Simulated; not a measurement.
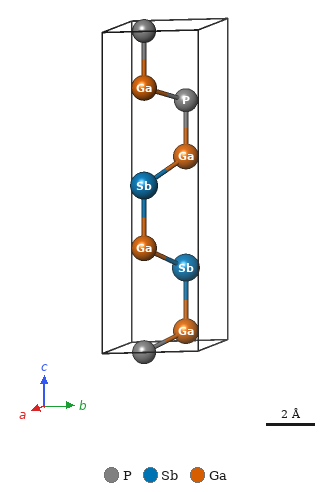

Figure 1. The structure (ball-and-stick view of the cell of the calculation, seen slightly off an axis). An atom can appear more than once, as a periodic image.

# Single-point calculation, with input and output: Ga2SbP (part 1 of 2)

Ga2SbP (8 atoms in the cell), computed with DFT, HSE06, plane waves, PAW, no spin polarisation (unnamed code).

The structure was built on a prototype by a generator; it need not be a known phase. The geometry comes from this level: r2SCAN.

**Input file**
```yaml
crystal:
  lattice:
    - [4.0893840161, 0.0, 0.0]
    - [-2.0446920081, 3.5415104438, 0.0]
    - [0.0, 0.0, 13.4831991849]
  atoms:
    - { symbol: P, position: [0.6666666667, 0.3333333333, -0.0100494564] }
    - { symbol: Sb, position: [0.6666666667, 0.3333333333, 0.508598819] }
    - { symbol: P, position: [0.3333333333, 0.6666666667, 0.7600535278] }
    - { symbol: Sb, position: [0.3333333333, 0.6666666667, 0.2386377792] }
    - { symbol: Ga, position: [0.6666666667, 0.3333333333, 0.81304676] }
    - { symbol: Ga, position: [0.6666666667, 0.3333333333, 0.3136810573] }
    - { symbol: Ga, position: [0.3333333333, 0.6666666667, 0.5849221185] }
    - { symbol: Ga, position: [0.3333333333, 0.6666666667, 0.0411093946] }
kpoints:
  mp_grid: { grid: [6, 6, 2] }
  band_path:
    path:
      - [0.0, 0.0, 0.0]
      - [0.5, 0.0, 0.0]
      - [0.3333333333, 0.3333333333, 0.0]
      - [0.0, 0.0, 0.5]
      - [0.5, 0.0, 0.5]
      - [0.3333333333, 0.3333333333, 0.5]
      - [0.0, 0.0, 0.2]
      - [0.0333333333, 0.0333333333, 0.5]
    npoints: 1
hamiltonian:
  xc: hse06
scf:
  occupations: { method: fermi_dirac, width: 0.02 }
  n_extra_bands: 6
output:
  forces: true
  stress: true
  eigenvalues: true
```

Launched with:
```bash
dft run input.yaml --threads 4 --pin off --max-ram 6451MiB --backend cpu --events-out ev --progress --plain --runs-dir out
```

**Log**
```
Warning: output.stress: scf.convergence.dr2_threshold = 1e-7 eV (the SCF's general default) is looser than the 8e-10 eV advised for a printed stress (1e-10 eV for each atom of the cell: 8). What an SCF threshold leaves in a stress goes as its square root, and in the free energy as the threshold itself, and one threshold admits the most on a small cell: of the crystals measured, under no hybrid functional and no lock of the moments, on runs that ended without the residual-converged pass, on stresses that held no estimate of that error, the worst erred by over 100 MPa in a component at 1e-7 eV an atom and by under 5 at 1e-10. Set scf.convergence.dr2_threshold to 8e-10 eV or tighter. The threshold is an SCF's pass mark: one that does not reach it within its budget of iterations ends unconverged, or closes short of it on a stop that the run arms, and scf.convergence.dr2_threshold's page says what that costs each kind of run
Warning: output.stress: scf.exx.energy_threshold = 1e-6 eV is looser than the 8e-8 eV advised for a stress under a hybrid functional (1e-8 eV for each atom of the cell: 8). Every SCF of the exchange loop can meet its threshold on dr2 while the loop round them stops early: no threshold on dr2 bounds what that leaves in the stress. Set scf.exx.energy_threshold to 8e-8 eV or tighter. The threshold is the loop's pass mark: a loop that does not reach it within its budget of cycles ends unconverged, and scf.exx.energy_threshold's page has the law
scf.n_extra_bands = 6 over 46 filled bands (N_el = 92.0): the run solves 52 bands
Engine: dft, aarch64-unknown-linux-gnu
Pseudopotentials: kind: paw
Pseudopotential: P, paw, valence charge 5, recommended cutoff 420 eV (normal), P.paw
Pseudopotential: Sb, paw, valence charge 15, recommended cutoff 420 eV (normal), Sb.paw
Pseudopotential: Ga, paw, valence charge 13, recommended cutoff 420 eV (normal), Ga.paw
Functional definition: HSE06
  parameter a = 0.25
  parameter omega = 0.11/bohr
  exchange = pbe_x - a*pbe_x_sr(omega) + a*exact_x_sr(omega)
  correlation = pbe_c
Crystal: 8 atoms, lattice volume = 195.272 Å³
Basis set: ecut = 420 eV, 3825 PW (Γ), exchange–correlation on 60×60×192 points (8 copies of the dense FFT grid, shifted against one another)
Bands: 52, of which v1, the nominal top of the filled ones, is band 46 counted from 1 (45 counted from 0)
Symmetry: 6 space group operations
Space group: P3m1 (ITA 156), of the structure as read, at distance tolerance 5.8e-5 Å
k-points: 14 of 72 (time reversal used)
Non-local potential: P, projectors of the file, l = 0: 2, l = 1: 2, l = 2: 2
Non-local potential: Sb, projectors of the file, l = 0: 2, l = 1: 2, l = 2: 2, l = 3: 2
Non-local potential: Ga, projectors of the file, l = 0: 2, l = 1: 2, l = 2: 3, l = 3: 1
PAW form: soft (Blöchl's): semilocal exchange-correlation on the pseudo side does not see the compensation charge
PAW frozen core: P, regenerated for the run's functional, and the local potential with it (the file was generated under x = pbe(κ = 0.804, μ = 0.2195149727645171), c = pbe(β = 0.06672455060314922))
PAW frozen core: Sb, regenerated for the run's functional, and the local potential with it (the file was generated under x = pbe(κ = 0.804, μ = 0.2195149727645171), c = pbe(β = 0.06672455060314922))
PAW frozen core: Ga, regenerated for the run's functional, and the local potential with it (the file was generated under x = pbe(κ = 0.804, μ = 0.2195149727645171), c = pbe(β = 0.06672455060314922))
PAW one-centre angular grid: P, 110 points (default); XC on 64 Gauss nodes
PAW one-centre angular grid: Sb, 590 points (default); XC on 64 Gauss nodes
PAW one-centre angular grid: Ga, 590 points (default); XC on 64 Gauss nodes
Initial density: superposition of atomic densities (neutral atoms: chi_scale 0, normalization atom), corrected by the library's trained network
Initial wavefunctions: pseudopotential atomic-orbital guess
Functional: x = pbe(κ = 0.804, μ = 0.2195149727645171), c = pbe(β = 0.06672455060314922), warm-up for x = pbe(κ = 0.804, μ = 0.2195149727645171) + 0.25 (exact − pbe) at short range (hse, ω = 0.20786987370883472 Å⁻¹), c = pbe(β = 0.06672455060314922); HSE06 as pw.x's `hse` composes it (authors' and Libxc's form: `xc: wpbeh`)
SCF iter   1: F=—  HF=-29613.989687 eV  |F-HF|=—  |Δ(HF+E_count)|=         —  Δρ=1.67e-3  dr2=2.93e-2  ethr=1.77e-3  ⟨swp⟩=8.1  Hψ=2949  notcnv=0
preconditioner: auto → none  [insulator: Δε(μ)=0.136 eV  Ē_g=13.022 eV  σ=0.020 eV  W_gap=0.54  n_scr=52 (ndim 8)  ℏωp=22.5 eV  f_vac=0.048  D(μ)=0.81/eV (n_scr^D=2)]
SCF iter   2: F=—  HF=-29614.008928 eV  |F-HF|=—  |Δ(HF+E_count)|=   1.92e-2  Δρ=2.19e-3  dr2=1.62e-1  ethr=3.18e-5  ⟨swp⟩=6.6  Hψ=2413  notcnv=0  defer=15
SCF iter   3: F=—  HF=-29613.989146 eV  |F-HF|=—  |Δ(HF+E_count)|=   1.98e-2  Δρ=5.89e-4  dr2=6.80e-3  ethr=3.18e-5  ⟨swp⟩=7.6  Hψ=2054  notcnv=0  defer=13
SCF iter   4: F=—  HF=-29613.988855 eV  |F-HF|=—  |Δ(HF+E_count)|=   2.91e-4  Δρ=3.41e-4  dr2=2.27e-3  ethr=7.40e-6  ⟨swp⟩=6.2  Hψ=1788  notcnv=0  defer=10
iter 5 solved again at ethr=2.34e-7 eV; its pass at ethr=2.47e-6 eV (dr2=2.15e-4 eV) is discarded
SCF iter   5: F=—  HF=-29613.988658 eV  |F-HF|=—  |Δ(HF+E_count)|=   1.97e-4  Δρ=2.16e-4  dr2=2.18e-4  ethr=2.34e-7  ⟨swp⟩=3.5  Hψ=3158  notcnv=0  defer=3
SCF iter   6: F=—  HF=-29613.988722 eV  |F-HF|=—  |Δ(HF+E_count)|=   6.40e-5  Δρ=9.37e-5  dr2=2.69e-5  ethr=2.34e-7  ⟨swp⟩=3.1  Hψ=1475  notcnv=0  defer=1
SCF iter   7: F=—  HF=-29613.988746 eV  |F-HF|=—  |Δ(HF+E_count)|=   2.40e-5  Δρ=2.81e-5  dr2=1.71e-6  ethr=2.93e-8  ⟨swp⟩=4.1  Hψ=1633  notcnv=0
SCF iter   8: F=—  HF=-29613.988749 eV  |F-HF|=—  |Δ(HF+E_count)|=   3.06e-6  Δρ=1.27e-5  dr2=2.92e-7  ethr=1.86e-9  ⟨swp⟩=4.1  Hψ=1967  notcnv=0
SCF iter   9: F=—  HF=-29613.988749 eV  |F-HF|=—  |Δ(HF+E_count)|=   3.35e-7  Δρ=3.86e-6  dr2=1.02e-7  ethr=3.17e-10  ⟨swp⟩=4.1  Hψ=1943  notcnv=0
SCF iter  10: F=—  HF=-29613.988749 eV  |F-HF|=—  |Δ(HF+E_count)|=   1.63e-8  Δρ=1.49e-6  dr2=1.11e-8  ethr=1.11e-10  ⟨swp⟩=3.1  Hψ=1522  notcnv=0
SCF iter  11: F=—  HF=-29613.988749 eV  |F-HF|=—  |Δ(HF+E_count)|=   1.95e-9  Δρ=5.68e-7  dr2=1.02e-9  ethr=1.21e-11  ⟨swp⟩=4.1  Hψ=1904  notcnv=0
SCF iter  12: F=-29613.988749 eV  HF=-29613.988749 eV  |F-HF|=5.20e-10  |Δ(HF+E_count)|=  2.04e-10  Δρ=2.10e-7  dr2=6.09e-10  ethr=1.11e-12  ⟨swp⟩=4.1  Hψ=1835  notcnv=0
SCF 1 converged in 12 iterations: F = -29613.988749 eV  dr2 = 6.09e-10
  greatest PAW one-centre occupation: 0.995 electrons in one spin orbital (limit 2), on the Sb atom at site 3 (counted from 0), in its partial waves of l = 2
Initial density: handed on by an earlier stage of this run
Initial wavefunctions: those handed on with the density
Functional: x = pbe(κ = 0.804, μ = 0.2195149727645171) + 0.25 (exact − pbe) at short range (hse, ω = 0.20786987370883472 Å⁻¹), c = pbe(β = 0.06672455060314922); HSE06 as pw.x's `hse` composes it (authors' and Libxc's form: `xc: wpbeh`)
Exchange kernel: α = 0.2500, screened, ω = 0.2079 Å⁻¹, Wigner–Seitz truncation, v(0) = 1046.8151 eV·Å³, q-mesh 6×6×2, nearest image of the exchange supercell L = 24.54 Å, pair-density grid 18×18×60, without the augmentation charges, whose exchange is taken in its separable form by FFT convolution over the k-point mesh (sized by the pseudopotential files, 24×24×96 at the most), smooth part of the exact exchange by density-matrix convolution
Frozen-core exchange: fock
iter 1 solved again at ethr=7.89e-5 eV; its pass at ethr=1.00e-1 eV (dr2=7.26e-2 eV) is discarded
SCF iter   1: F=—  HF=-29625.788690 eV  |F-HF|=—  |Δ(HF+E_count)|=         —  Δρ=1.23e-2  dr2=1.45e-1  ethr=7.89e-5  ⟨swp⟩=5.0  Hψ=4166  notcnv=0
eigensolver tolerance schedule calibrated: the retry pair's looser diagonalisation under-reported the residual by θ = 0.45 (0.15/decade); ethr = c·dr2/N_el runs at the constant in force after the calibration composes with the one it found (an armed cap, an earlier calibration), c = 4.8e-2
preconditioner: auto → Kerker (q_TF=auto, 2.407 Å⁻¹)  [metal: Δε(μ)=0.023 eV  Ē_g=15.576 eV  σ=0.020 eV  W_gap=0.27  n_scr=52 (ndim 8)  ℏωp=22.5 eV  f_vac=0.049  D(μ)=1.39/eV (n_scr^D=4)]
SCF iter   2: F=—  HF=-29625.735749 eV  |F-HF|=—  |Δ(HF+E_count)|=   5.29e-2  Δρ=4.12e-3  dr2=4.29e-2  ethr=6.82e-5  ⟨swp⟩=4.0  Hψ=2090  notcnv=0
SCF iter   3: F=—  HF=-29625.731361 eV  |F-HF|=—  |Δ(HF+E_count)|=   4.39e-3  Δρ=2.34e-3  dr2=1.92e-2  ethr=1.53e-5  ⟨swp⟩=3.1  Hψ=1488  notcnv=0
SCF iter   4: F=—  HF=-29625.769898 eV  |F-HF|=—  |Δ(HF+E_count)|=   3.85e-2  Δρ=1.82e-3  dr2=2.11e-2  ethr=6.81e-6  ⟨swp⟩=4.1  Hψ=2549  notcnv=0
SCF iter   5: F=—  HF=-29625.767469 eV  |F-HF|=—  |Δ(HF+E_count)|=   2.43e-3  Δρ=4.14e-4  dr2=7.55e-3  ethr=6.81e-6  ⟨swp⟩=3.0  Hψ=1636  notcnv=0
SCF iter   6: F=—  HF=-29625.766975 eV  |F-HF|=—  |Δ(HF+E_count)|=   4.94e-4  Δρ=4.56e-4  dr2=1.10e-3  ethr=3.60e-6  ⟨swp⟩=3.4  Hψ=1676  notcnv=0
SCF iter   7: F=—  HF=-29625.767695 eV  |F-HF|=—  |Δ(HF+E_count)|=   7.20e-4  Δρ=2.01e-4  dr2=2.22e-4  ethr=5.09e-7  ⟨swp⟩=4.1  Hψ=2291  notcnv=0
SCF iter   8: F=—  HF=-29625.767631 eV  |F-HF|=—  |Δ(HF+E_count)|=   6.38e-5  Δρ=1.23e-4  dr2=1.04e-4  ethr=9.48e-8  ⟨swp⟩=4.0  Hψ=1939  notcnv=0
SCF iter   9: F=—  HF=-29625.767631 eV  |F-HF|=—  |Δ(HF+E_count)|=   6.26e-7  Δρ=4.92e-5  dr2=3.01e-5  ethr=3.39e-8  ⟨swp⟩=4.0  Hψ=1615  notcnv=0
SCF iter  10: F=-29625.767628 eV  HF=-29625.767630 eV  |F-HF|=2.22e-6  |Δ(HF+E_count)|=   4.29e-7  Δρ=2.26e-5  dr2=1.17e-5  ethr=1.12e-8  ⟨swp⟩=4.0  Hψ=1902  notcnv=0
SCF 2 stopped early in 10 iterations: F = -29625.767628 eV  dr2 = 1.17e-5
  Residual-converged pass: ⟨swp⟩=4.3  Hψ=2186  notcnv=0  max |occ|·‖R‖ = 6.5e-6 eV (tolerance 6.7e-6 eV)  dr2=1.16e-5  dr2_onsite=4.08e-7  max |Δocc| = 3.1e-8
  greatest PAW one-centre occupation: 0.996 electrons in one spin orbital (limit 2), on the Sb atom at site 3 (counted from 0), in its partial waves of l = 2
hybrid outer 1: dexx = +4.499e-2 eV, tail = 1.85e-4 eV
Exchange kernel: α = 0.2500, screened, ω = 0.2079 Å⁻¹, Wigner–Seitz truncation, v(0) = 1046.8151 eV·Å³, q-mesh 6×6×2, nearest image of the exchange supercell L = 24.54 Å, pair-density grid 18×18×60, without the augmentation charges, whose exchange is taken in its separable form by FFT convolution over the k-point mesh (sized by the pseudopotential files, 24×24×96 at the most), smooth part of the exact exchange by density-matrix convolution
Frozen-core exchange: fock
```

The HSE06 single point behind this (8 atoms in its input) took 4.4 min (wall time) on 4 threads of Arm Neoverse V2, with a peak memory of 4.3 GiB. The host was shared with other jobs. The unnamed code was a development build.
